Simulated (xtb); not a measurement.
## Frequency calculation of CH7FOSi2

The run: frequency calculation of CH7FOSi2. Method and program: GFN2-xTB (xtb 6.7.1).

The geometry was optimised with GFN2-xTB.

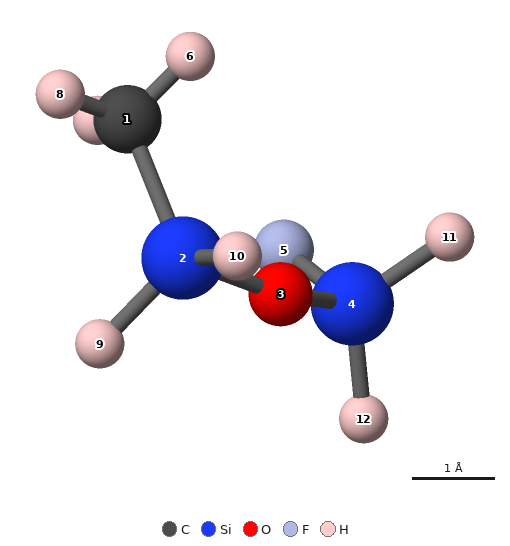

The input geometry (ball-and-stick view, seen at a tilt; atoms are numbered from 1 in the order of the input).

## Summary

```tsv
quantity	value
outcome	converged
electrons treated	32
total energy	−18.145944 hartree
dispersion energy	−0.007175 hartree
basis functions	39
HOMO	−10.99 eV
LUMO	−5.17 eV
zero-point energy	0.076314 hartree
dipole moment	1.25 D
wavenumbers, lowest and highest	15 and 3047 cm⁻¹
hardware	1 thread of Intel Xeon @ 2.50GHz (Skylake/Cascade Lake), 189 GiB of memory available, shared host
wall time	1.5 s
peak memory	0.071 GiB
```

## The input (input.xyz)
```
12
CH7FOSi2
C     -1.85377800     0.35134500    -0.19568900
Si    -0.53487300    -0.92490900    -0.66343100
O      0.87962500    -0.54677500     0.05890300
Si     2.04867900     0.32397900     0.72472000
F      1.72291700     1.87661000     0.46779200
H     -2.03803500     0.35724900     0.87591200
H     -1.54350000     1.35487200    -0.47666000
H     -2.79818000     0.14600500    -0.69075600
H     -0.25734200    -0.92411200    -2.10057200
H     -0.83421100    -2.25940500    -0.14269300
H      2.00511400     0.14384200     2.16291600
H      3.28048400     0.04609700     0.01355700
```

## File xcontrol
```
$hess
   sccacc=0.005
$end
```

Command:
```bash
xtb input.xyz --gfn 2 -I xcontrol --hess > out.txt
```

## Log
```
* xtb version 6.7.1
   ID    Z sym.   atoms
    1    6 C      1
    2   14 Si     2, 4
    3    8 O      3
    4    9 F      5
    5    1 H      6-12

           -------------------------------------------------
          |                Calculation Setup                |
           -------------------------------------------------

          program call               : xtb input.xyz --gfn 2 -I xcontrol --hess
          coordinate file            : input.xyz
          omp threads                :                     1

           -------------------------------------------------
          |                 G F N 2 - x T B                 |
           -------------------------------------------------

      * Hamiltonian:
        H0-scaling (s, p, d)           1.850000    2.230000    2.230000
        zeta-weighting                 0.500000
      * Dispersion:
        s8                             2.700000
        a1                             0.520000
        a2                             5.000000
        s9                             5.000000
      * Repulsion:
        kExp                           1.500000    1.000000
        rExp                           1.000000
      * Coulomb:
        alpha                          2.000000
        third order                    shell-resolved
        anisotropic                    true
        a3                             3.000000
        a5                             4.000000
        cn-shift                       1.200000
        cn-exp                         4.000000
        max-rad                        5.000000

          ...................................................
          :                      SETUP                      :
          :.................................................:
          :  # basis functions                  39          :
          :  # atomic orbitals                  37          :
          :  # shells                           19          :
          :  # electrons                        32          :
          :  max. iterations                   250          :
          :  Hamiltonian                  GFN2-xTB          :
          :  restarted?                      false          :
          :  GBSA solvation                  false          :
          :  PC potential                    false          :
          :  electronic temp.          300.0000000     K    :
          :  accuracy                    1.0000000          :
          :  -> integral cutoff          0.2500000E+02      :
          :  -> integral neglect         0.1000000E-07      :
          :  -> SCF convergence          0.1000000E-05 Eh   :
          :  -> wf. convergence          0.1000000E-03 e    :
          :  Broyden damping             0.4000000          :
          :  net charge                          0          :
          :  unpaired electrons                  0          :
          ...................................................

 iter      E             dE          RMSdq      gap      omega  full diag
   1    -18.1725246 -0.181725E+02  0.748E+00    6.85       0.0  T
   2    -18.2827378 -0.110213E+00  0.397E+00    5.75       1.0  T
   3    -18.2877708 -0.503295E-02  0.242E+00    5.97       1.0  T
   4    -18.2898500 -0.207920E-02  0.124E+00    5.75       1.0  T
   5    -18.2892383  0.611695E-03  0.500E-01    5.91       1.0  T
   6    -18.2903038 -0.106547E-02  0.105E-01    5.83       1.0  T
   7    -18.2903003  0.343236E-05  0.575E-02    5.82       1.0  T
   8    -18.2903072 -0.692726E-05  0.202E-02    5.83       1.4  T
   9    -18.2903081 -0.851914E-06  0.103E-02    5.82       2.8  T
  10    -18.2903084 -0.278791E-06  0.560E-03    5.82       5.2  T
  11    -18.2903085 -0.107611E-06  0.197E-03    5.82      14.7  T
  12    -18.2903085 -0.164474E-07  0.296E-04    5.82      97.5  T
  13    -18.2903085  0.182148E-10  0.214E-04    5.82     135.2  T

   *** convergence criteria satisfied after 13 iterations ***

         #    Occupation            Energy/Eh            Energy/eV
      -------------------------------------------------------------
         1        2.0000           -0.8458012             -23.0154
       ...           ...                  ...                  ...
        10        2.0000           -0.4831189             -13.1463
        11        2.0000           -0.4744361             -12.9101
        12        2.0000           -0.4651276             -12.6568
        13        2.0000           -0.4616630             -12.5625
        14        2.0000           -0.4303760             -11.7111
        15        2.0000           -0.4161285             -11.3234
        16        2.0000           -0.4039068             -10.9909 (HOMO)
        17                         -0.1898627              -5.1664 (LUMO)
        18                         -0.1805892              -4.9141
        19                         -0.1610131              -4.3814
        20                         -0.1444211              -3.9299
        21                         -0.1333403              -3.6284
       ...                                ...                  ...
        37                          0.9549568              25.9857
      -------------------------------------------------------------
                  HL-Gap            0.2140441 Eh            5.8244 eV
             Fermi-level           -0.2968847 Eh           -8.0786 eV

 SCC (total)                   0 d,  0 h,  0 min,  0.019 sec
 SCC setup                      ...        0 min,  0.000 sec (  0.954%)
 Dispersion                     ...        0 min,  0.000 sec (  0.457%)
 classical contributions        ...        0 min,  0.000 sec (  0.161%)
 integral evaluation            ...        0 min,  0.002 sec ( 12.665%)
 iterations                     ...        0 min,  0.010 sec ( 53.924%)
 molecular gradient             ...        0 min,  0.006 sec ( 30.139%)
 printout                       ...        0 min,  0.000 sec (  1.518%)

         :::::::::::::::::::::::::::::::::::::::::::::::::::::
         ::                     SUMMARY                     ::
         :::::::::::::::::::::::::::::::::::::::::::::::::::::
         :: total energy             -18.145944496050 Eh    ::
         :: gradient norm              0.000030240017 Eh/a0 ::
         :: HOMO-LUMO gap              5.824435752846 eV    ::
         ::.................................................::
         :: SCC energy               -18.290295257218 Eh    ::
         :: -> isotropic ES            0.063044652588 Eh    ::
         :: -> anisotropic ES          0.000975445041 Eh    ::
         :: -> anisotropic XC          0.000975075943 Eh    ::
         :: -> dispersion             -0.007175082541 Eh    ::
         :: repulsion energy           0.144350761168 Eh    ::
         :: add. restraining           0.000000000000 Eh    ::
         :: total charge              -0.000000000000 e     ::
         :::::::::::::::::::::::::::::::::::::::::::::::::::::

           -------------------------------------------------
          |                Numerical Hessian                |
           -------------------------------------------------
step length          :   0.00500
SCC accuracy         :   0.00500
Hessian scale factor :   1.00000
frozen atoms in %    :   0.00000    0
RMS gradient         :   0.00003
estimated CPU  time      0.02 min

writing file <hessian>.

 projected vibrational frequencies (cm⁻¹)
eigval :       -0.00    -0.00    -0.00     0.00     0.00     0.00
eigval :       15.45    45.18    48.07   117.37   190.06   272.76
eigval :      471.98   544.01   550.42   591.48   616.15   699.89
eigval :      736.61   760.62   773.54   778.63   821.25   828.74
eigval :      855.03  1115.63  1372.98  1479.95  1482.63  2236.84
eigval :     2255.28  2355.41  2377.71  3027.18  3030.71  3046.53
           -------------------------------------------------
          |                Property Printout                |
           -------------------------------------------------

    * Orbital Energies and Occupations

         #    Occupation            Energy/Eh            Energy/eV
      -------------------------------------------------------------
         1        2.0000           -0.8457994             -23.0154
       ...           ...                  ...                  ...
         4        2.0000           -0.5973974             -16.2560
         5        2.0000           -0.5596885             -15.2299
         6        2.0000           -0.5104159             -13.8891
         7        2.0000           -0.5090820             -13.8528
         8        2.0000           -0.5087373             -13.8434
         9        2.0000           -0.4914204             -13.3722
        10        2.0000           -0.4831188             -13.1463
        11        2.0000           -0.4744354             -12.9100
        12        2.0000           -0.4651280             -12.6568
        13        2.0000           -0.4616632             -12.5625
        14        2.0000           -0.4303748             -11.7111
        15        2.0000           -0.4161279             -11.3234
        16        2.0000           -0.4039066             -10.9909 (HOMO)
        17                         -0.1898605              -5.1664 (LUMO)
        18                         -0.1805864              -4.9140
        19                         -0.1610114              -4.3813
        20                         -0.1444195              -3.9299
        21                         -0.1333383              -3.6283
        22                         -0.1083665              -2.9488
        23                         -0.0480211              -1.3067
        24                         -0.0362988              -0.9877
        25                          0.0595649               1.6208
        26                          0.0918458               2.4993
        27                          0.1772450               4.8231
       ...                                ...                  ...
        37                          0.9549592              25.9858
      -------------------------------------------------------------
                  HL-Gap            0.2140461 Eh            5.8245 eV
             Fermi-level           -0.2968835 Eh           -8.0786 eV

     #   Z          covCN         q      C6AA      α(0)
     1   6 C        3.650    -0.205    24.927     7.171
     2  14 Si       3.537     0.531    98.600    19.146
     3   8 O        1.540    -0.441    21.750     6.291
     4  14 Si       3.374     0.590   107.044    20.506
     5   9 F        0.705    -0.281    12.113     4.110
     6   1 H        0.925     0.039     2.469     2.457
     7   1 H        0.925     0.042     2.417     2.431
     8   1 H        0.925     0.025     2.666     2.553
     9   1 H        0.918    -0.081     4.934     3.474
    10   1 H        0.918    -0.083     5.000     3.497
    11   1 H        0.922    -0.068     4.559     3.339
    12   1 H        0.922    -0.068     4.550     3.336

 Mol. C6AA /au·bohr⁶  :       2139.018362
 Mol. C8AA /au·bohr⁸  :      76684.693385
 Mol. α(0) /au        :         78.312026

Wiberg/Mayer (AO) data.
largest (>0.10) Wiberg bond orders for each atom

 ---------------------------------------------------------------------------
     #   Z sym  total        # sym  WBO       # sym  WBO       # sym  WBO
 ---------------------------------------------------------------------------
     1   6 C    3.981 --     8 H    0.995     6 H    0.983     7 H    0.983
                             2 Si   0.918
     2  14 Si   3.796 --     3 O    1.028     1 C    0.918     9 H    0.885
                            10 H    0.885
     3   8 O    2.356 --     4 Si   1.150     2 Si   1.028
     4  14 Si   4.044 --     3 O    1.150     5 F    1.074    12 H    0.886
                            11 H    0.885
     5   9 F    1.176 --     4 Si   1.074
     6   1 H    0.998 --     1 C    0.983
     7   1 H    0.998 --     1 C    0.983
     8   1 H    0.999 --     1 C    0.995
     9   1 H    0.993 --     2 Si   0.885
    10   1 H    0.993 --     2 Si   0.885
    11   1 H    0.995 --     4 Si   0.885
Molecule has no symmetry elements
It seems to be the C1 point group
    12   1 H    0.995 --     4 Si   0.886
 ---------------------------------------------------------------------------

Topologies differ in total number of bonds
Writing topology from bond orders to xtbtopo.mol

molecular dipole:
                 x           y           z       tot (Debye)
 q only:       -0.090      -0.630      -0.022
   full:       -0.175      -0.454       0.073       1.250
molecular quadrupole (traceless):
                xx          xy          yy          xz          yz          zz
 q only:        2.621      -1.282      -3.687       2.140       0.127       1.066
  q+dip:        2.416      -2.612      -5.078       0.195      -1.065       2.662
   full:        3.732      -1.982      -5.023       1.731      -0.384       1.291

           -------------------------------------------------
          |               Frequency Printout                |
           -------------------------------------------------
 projected vibrational frequencies (cm⁻¹)
eigval :       -0.00    -0.00    -0.00     0.00     0.00     0.00
eigval :       15.45    45.18    48.07   117.37   190.06   272.76
eigval :      471.98   544.01   550.42   591.48   616.15   699.89
eigval :      736.61   760.62   773.54   778.63   821.25   828.74
eigval :      855.03  1115.63  1372.98  1479.95  1482.63  2236.84
eigval :     2255.28  2355.41  2377.71  3027.18  3030.71  3046.53
 reduced masses (amu)
   1: 19.48   2: 21.29   3: 21.12   4: 17.03   5: 20.66   6: 17.07   7: 14.39   8: 13.64
   9: 14.73  10:  2.74  11: 17.15  12: 17.40  13:  4.27  14: 21.47  15:  6.43  16:  2.72
  17:  2.48  18:  3.72  19:  3.60  20:  4.54  21:  6.67  22: 10.15  23:  6.99  24: 13.54
  25: 10.43  26: 18.02  27:  3.14  28:  1.60  29:  1.60  30:  2.18  31:  1.52  32:  2.26
  33:  1.46  34:  1.93  35:  1.58  36:  1.69
 IR intensities (km·mol⁻¹)
   1:  0.07   2:  0.08   3:  0.01   4:  0.17   5:  0.23   6:  0.16   7:  2.27   8:  3.59
   9:  3.30  10:  0.85  11: 13.73  12: 22.55  13: 46.54  14: 13.61  15:134.94  16: 29.20
  17: 38.96  18:164.13  19: 95.73  20:153.24  21:335.98  22:136.59  23: 91.97  24:358.21
  25:155.24  26:686.48  27: 17.76  28:  0.67  29:  0.26  30:427.90  31:158.45  32:378.98
  33:126.72  34: 29.38  35: 16.32  36: 25.35
 Raman intensities (Ä⁴*amu⁻¹)
   1:  0.00   2:  0.00   3:  0.00   4:  0.00   5:  0.00   6:  0.00   7:  0.00   8:  0.00
   9:  0.00  10:  0.00  11:  0.00  12:  0.00  13:  0.00  14:  0.00  15:  0.00  16:  0.00
  17:  0.00  18:  0.00  19:  0.00  20:  0.00  21:  0.00  22:  0.00  23:  0.00  24:  0.00
  25:  0.00  26:  0.00  27:  0.00  28:  0.00  29:  0.00  30:  0.00  31:  0.00  32:  0.00
  33:  0.00  34:  0.00  35:  0.00  36:  0.00
 output can be read by thermo (or use thermo option).
 writing <g98.out> molden fake output.
 recommended (thermochemical) frequency scaling factor: 1.0
           -------------------------------------------------
          |             Thermodynamic Functions             |
           -------------------------------------------------

c1  symmetry found (for desy threshold:  0.10E+00) used in thermo

          ...................................................
          :                      SETUP                      :
          :.................................................:
          :  # frequencies                          30      :
          :  # imaginary freq.                       0      :
          :  linear?                             false      :
          :  only rotor calc.                    false      :
          :  symmetry                               c1      :
          :  rotational number                       1      :
          :  scaling factor                  1.0000000      :
          :  rotor cutoff                   50.0000000 cm⁻¹ :
          :  imag. cutoff                  -20.0000000 cm⁻¹ :
          :.................................................:

    mode    ω/cm⁻¹     T·S(HO)/kcal·mol⁻¹    T·S(FR)/kcal·mol⁻¹   T·S(vib)
   ------------------------------------------------------------------------
       1     15.45    -2.13069 (  0.90%)    -1.40311 ( 99.10%)    -1.40969
       2     45.18    -1.49609 ( 40.00%)    -1.08614 ( 60.00%)    -1.25012
       3     48.07    -1.45957 ( 46.06%)    -1.06783 ( 53.94%)    -1.24827
       4    117.37    -0.93715 ( 96.81%)    -0.80359 (  3.19%)    -0.93289
       5    190.06    -0.66406 ( 99.52%)    -0.66087 (  0.48%)    -0.66404
       6    272.76    -0.47067 ( 99.89%)    -0.55388 (  0.11%)    -0.47076
   ------------------------------------------------------------------------

   temp. (K)  partition function   enthalpy   heat capacity  entropy
                                   cal/mol     cal/K/mol   cal/K/mol   J/K/mol
 298.15  VIB  0.318E+04             3761.900     21.000     24.680
         ROT  0.237E+06              888.752      2.981     27.578
         INT  0.756E+09             4650.652     23.981     52.259
         TR   0.112E+28             1481.254      4.968     39.990
         TOT                        6131.9059    28.9492    92.2490   385.9698

       T/K    H(0)-H(T)+PV         H(T)/Eh          T*S/Eh         G(T)/Eh
   ------------------------------------------------------------------------
    298.15    0.977181E-02    0.860861E-01    0.438305E-01    0.422556E-01
   ------------------------------------------------------------------------

         :::::::::::::::::::::::::::::::::::::::::::::::::::::
         ::                  THERMODYNAMIC                  ::
         :::::::::::::::::::::::::::::::::::::::::::::::::::::
         :: total free energy         -18.103688896104 Eh   ::
         ::.................................................::
         :: total energy              -18.145944496255 Eh   ::
         :: zero point energy           0.076314262650 Eh   ::
         :: G(RRHO) w/o ZPVE           -0.034058662499 Eh   ::
         :: G(RRHO) contrib.            0.042255600151 Eh   ::
         :::::::::::::::::::::::::::::::::::::::::::::::::::::

           -------------------------------------------------
          | TOTAL ENERGY              -18.145944496255 Eh   |
          | TOTAL ENTHALPY            -18.059858419553 Eh   |
          | TOTAL FREE ENERGY         -18.103688896104 Eh   |
          | GRADIENT NORM               0.000030113747 Eh/α |
          | HOMO-LUMO GAP               5.824491928742 eV   |
           -------------------------------------------------

------------------------------------------------------------------------
------------------------------------------------------------------------
 total:
 *  cpu-time:     0 d,  0 h,  0 min,  1.248 sec
 * ratio c/w:     0.904 speedup
 SCF:
 *  cpu-time:     0 d,  0 h,  0 min,  0.019 sec
 * ratio c/w:     0.812 speedup
 analytical hessian:
 *  cpu-time:     0 d,  0 h,  0 min,  1.209 sec
 * ratio c/w:     0.906 speedup
```

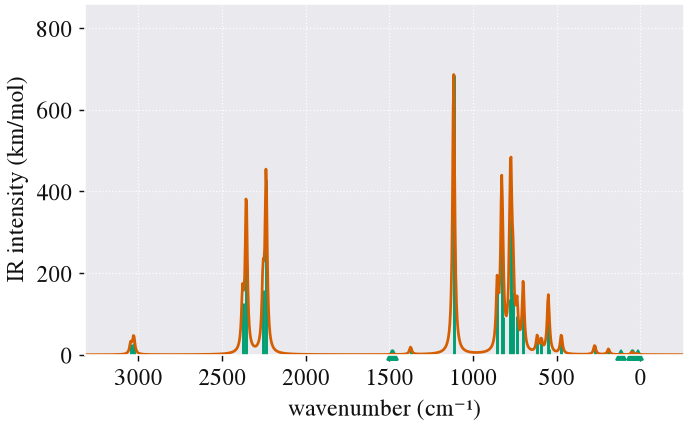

Harmonic infrared spectrum, unscaled: sticks (degenerate modes added up, dark ones marked on the axis) with a Lorentzian envelope of 16 cm⁻¹ full width, scaled to the tallest stick. 30 modes from 15 to 3047 cm⁻¹, none imaginary. The strongest line is at 1116 cm⁻¹ (686 km/mol).

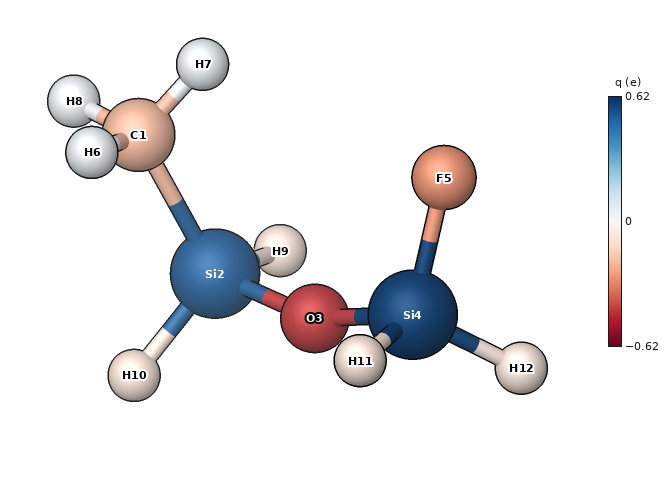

Mulliken charges, as the colour of each atom (ball-and-stick view, seen at a tilt; atoms are numbered from 1 in the order of the input). By element: C −0.21, Si +0.53 to +0.59, O −0.44, F −0.28 and H −0.08 to +0.04 e.
